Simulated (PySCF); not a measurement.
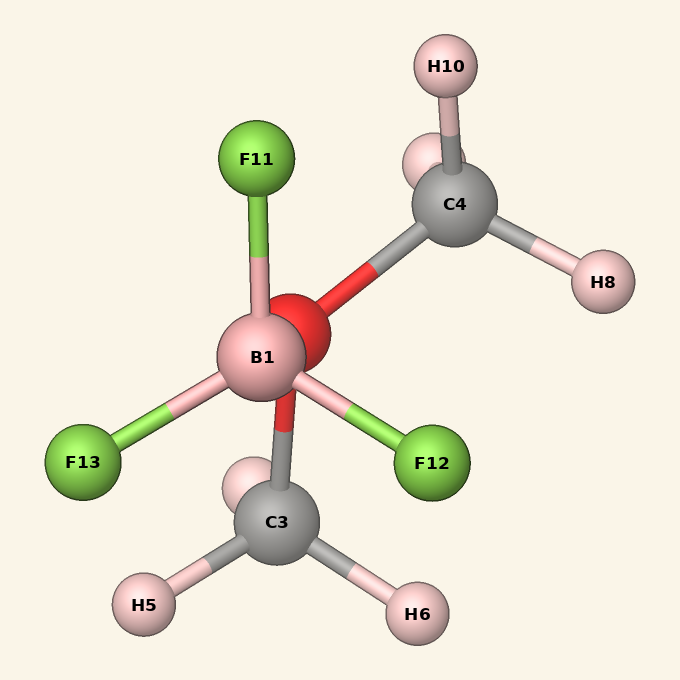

O2 lies behind B1. The molecule seen nearly along the B1–O2 bond, B1 in front. Distant atoms are faded towards the background colour. Computed geometry: PBE0-D3(BJ)/def2-SVP optimisation. No frequency run is at hand to confirm it as a minimum.

> What is the torsion angle F11–B1–O2–C3? The sign is positive where the front bond must turn clockwise to cover the back bond.

−173°, antiperiplanar (anti).

Run time: the PBE0-D3(BJ)/def2-SVP geometry optimisation behind this (13 atoms in its input) took 3.8 min (wall time) on one thread of Intel Xeon at 2.5 GHz, with a peak memory of 0.49 GiB. The host was shared with other jobs.
